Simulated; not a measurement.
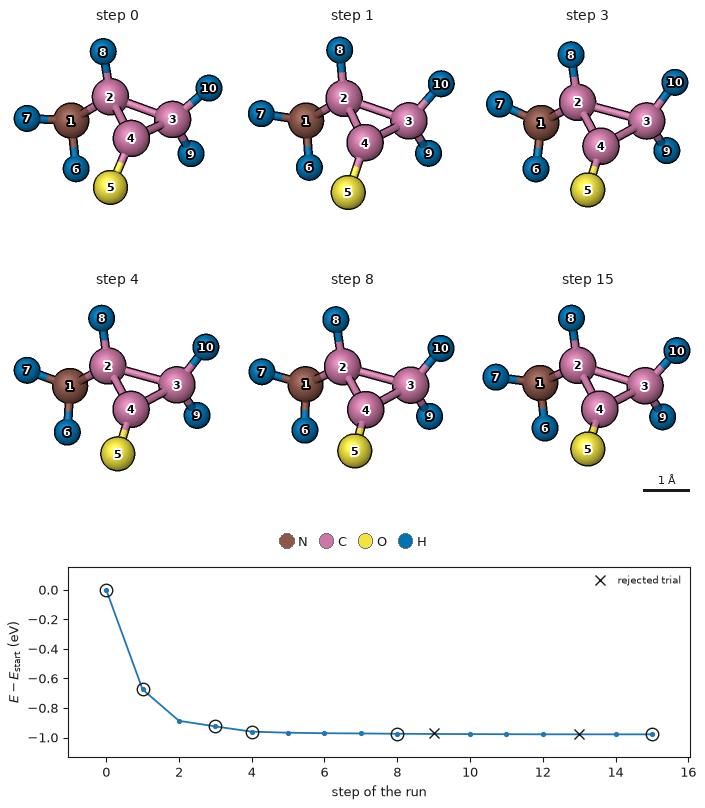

Frames of a relaxation of C3H5NO, marked on the history of the run. A ball-and-stick model, seen from a free direction.

The run was meant to prepare an end point of a later path (torsion) calculation, from a guessed geometry; whether the relaxed structure still is that end point isn't judged here.

All numbers below come from RKS r2SCAN-D4/def2-SVP.

Input file:
```yaml
crystal:
  periodic: [false, false, false]
  atoms:
    - { symbol: "N", position_ang: [-1.447, 0.0066, -0.1587] }
    - { symbol: C, position_ang: [-0.2023, -0.6178, 0.0552] }
    - { symbol: C, position_ang: [0.8423, 0.0867, 0.8167] }
    - { symbol: C, position_ang: [1.0363, -0.007, -0.6189] }
    - { symbol: O, position_ang: [1.0286, 0.8417, -1.4831] }
    - { symbol: H, position_ang: [-1.3448, 1.0596, -0.3805] }
    - { symbol: H, position_ang: [-1.9014, -0.3099, -1.0179] }
    - { symbol: H, position_ang: [-0.1828, -1.6808, 0.0931] }
    - { symbol: H, position_ang: [0.6833, 1.086, 1.275] }
    - { symbol: H, position_ang: [1.571, -0.5163, 1.4221] }
basis:
  gaussian: { orbitals: def2-SVP }
hamiltonian:
  xc: r2scan
  dispersion: d4
relax:
  f_tol: 0.015
  max_steps: 40
output:
  orbitals: {}
```

Command:
```bash
dft run input.yaml --threads 2 --pin off --max-ram 3072MiB --backend cpu --events-out ev --progress --plain --runs-dir out
```

### What happens along the run?

The energy falls by 0.978 eV in 13 accepted moves (15 points after the start). The largest force component goes from 3.7 to 0.011 eV/Å. The line search rejected the trial steps at points 9, 13 of the run, counted from 0. The largest move after the best rigid fit is that of O5, 0.46 Å. Largest moves by element: O 0.46 Å, H 0.19 Å, C 0.17 Å, N 0.09 Å. Some distances before and after: C2–C3 1.472 → 1.564 Å, N1–H6 1.081 → 1.022 Å, C2–C4 1.537 → 1.478 Å, C2–H8 1.064 → 1.098 Å. Among the angles between lasting bonds that change: C2–C4–O5 125.9° → 147.4°, C3–C4–O5 131.3° → 145.1°, C4–C3–H10 114.3° → 121.0°. From step 0 to 1: O5 moves most (0.15 Å), energy −0.674 eV. From step 1 to 3: H7 moves most (0.28 Å), energy −0.250 eV. From step 3 to 4: H7 moves most (0.08 Å), energy −0.035 eV. From step 4 to 8: O and H atoms move most (0.16 Å), energy −0.014 eV. From step 8 to 15: H atoms move most (0.15 Å), energy −0.004 eV.

Timing: the r2SCAN-D4/def2-SVP relaxation behind this (10 atoms in its input) took 43 s (wall time) on 2 threads of Arm Neoverse V2, with a peak memory of 0.19 GiB. The host was shared with other jobs. The program was a development build.
